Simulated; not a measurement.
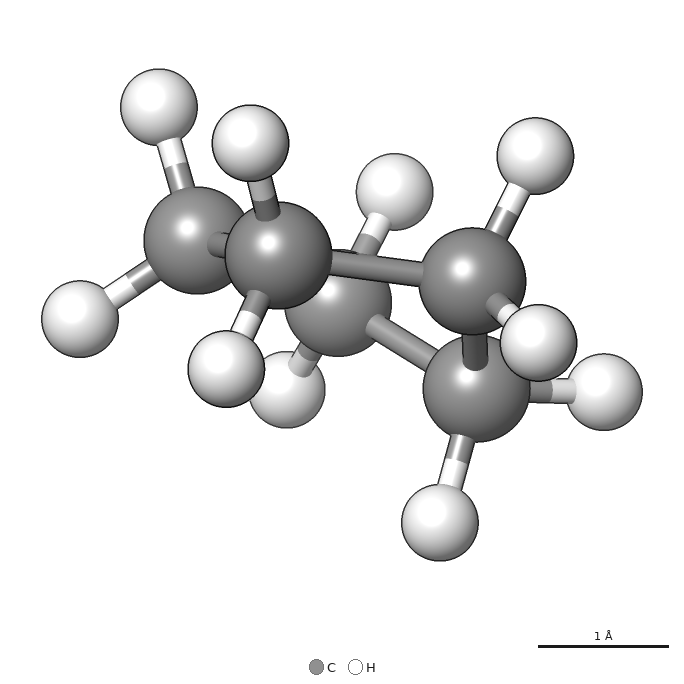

Starting geometry of the run.

The calculation was set up as follows.

```yaml
crystal:
  periodic: [false, false, false]
  atoms:
    - {symbol: C, position_ang: [-0.797960, 0.942802, 0.318302]}
    - {symbol: C, position_ang: [-0.273054, -0.150192, 1.240502]}
    - {symbol: C, position_ang: [0.990131, -0.627751, 0.526394]}
    - {symbol: C, position_ang: [0.669744, -0.512822, -0.977901]}
    - {symbol: C, position_ang: [-0.610975, 0.342323, -1.074445]}
    - {symbol: H, position_ang: [-1.831541, 1.229580, 0.524754]}
    - {symbol: H, position_ang: [-0.180799, 1.841602, 0.428419]}
    - {symbol: H, position_ang: [-1.005068, -0.963710, 1.298176]}
    - {symbol: H, position_ang: [-0.084412, 0.192125, 2.260514]}
    - {symbol: H, position_ang: [1.822779, 0.033804, 0.783445]}
    - {symbol: H, position_ang: [1.286653, -1.637246, 0.818238]}
    - {symbol: H, position_ang: [0.514896, -1.495948, -1.427495]}
    - {symbol: H, position_ang: [1.499140, -0.052457, -1.518922]}
    - {symbol: H, position_ang: [-0.552824, 1.100801, -1.857687]}
    - {symbol: H, position_ang: [-1.468611, -0.293512, -1.313093]}
basis:
  gaussian: {orbitals: "6-31G*"}
hamiltonian: {xc: {name: PBE}}
md: {timestep: 1 fs, n_steps: 50, ensemble: nvt_nose_hoover, temperature: 1500, initial_velocities: maxwell_boltzmann, seed: 490}
```

It was started with:

```sh
dft run in.yaml --threads 4 --pin off --events-out ev --progress --plain --max-ram 10444MiB
```

What the program printed (its end):

```
mean field -5339.44280072 eV, -196.2209037223 hartree, gradient 1.3e-5 eV, S^2 0.000000; 1 other end points of the search recorded, 0 dependent functions left out
the calculation of the forces begins
reference -5339.44282352 eV, -196.2209045600 hartree; 20, 20 occupied and 75, 75 virtual orbitals, 1275 factors
md step    50: t =    50.00 fs  T =   863.5 K  F+E_penalty+E_count = -5339.44280072 eV  E_kin = 1.450984 eV  conserved = -5338.15327539 eV  (47 SCF iters)
Total energy: -5339.44282352 eV, -196.2209045600 hartree
Atom 0 at    -0.799843     0.971785     0.369212 Å, force     0.510324     2.332457    -3.431814 eV/Å
Atom 1 at    -0.264385    -0.088319     1.263590 Å, force    -0.646835    -0.365406     2.495376 eV/Å
Atom 2 at     0.939092    -0.723240     0.534470 Å, force     1.481873     0.477754     0.186383 eV/Å
Atom 3 at     0.764843    -0.400574    -1.038146 Å, force    -0.530044     2.304490     2.166712 eV/Å
Atom 4 at    -0.676288     0.235393    -1.099230 Å, force    -1.235075    -0.748582     0.543175 eV/Å
Atom 5 at    -1.802025     1.588085     0.467588 Å, force     1.531870    -1.596926     0.329840 eV/Å
Atom 6 at     0.028927     1.777830     0.281580 Å, force    -1.051574    -0.609303     0.298069 eV/Å
Atom 7 at    -1.033854    -0.921990     1.333043 Å, force     0.437274     0.725870     0.350963 eV/Å
Atom 8 at    -0.050890     0.317410     2.349180 Å, force    -0.247368    -0.850713    -1.687218 eV/Å
Atom 9 at     2.002825    -0.384631     0.853299 Å, force    -1.547831    -0.321407    -0.021353 eV/Å
Atom 10 at     0.854198    -1.828152     0.769140 Å, force     0.482672     0.736514    -0.602896 eV/Å
Atom 11 at     1.059665    -1.342578    -1.351456 Å, force    -0.267880    -2.241363    -2.188204 eV/Å
Atom 12 at     1.515765     0.333122    -1.502009 Å, force    -0.709979    -0.613994     1.002435 eV/Å
Atom 13 at    -0.810196     0.897534    -1.977347 Å, force     0.193953     0.201194     0.310273 eV/Å
Atom 14 at    -1.591808    -0.489766    -1.191449 Å, force     1.598620     0.569414     0.248260 eV/Å
Dipole moment:     0.021959    -0.012542    -0.009258 e Å
```

The calculation finished and met its thresholds.

Cost: a run of the calculation behind this (15 atoms in its input) took 54 s on 4 threads of Arm Neoverse V1. The host was shared, and the program was a development build.
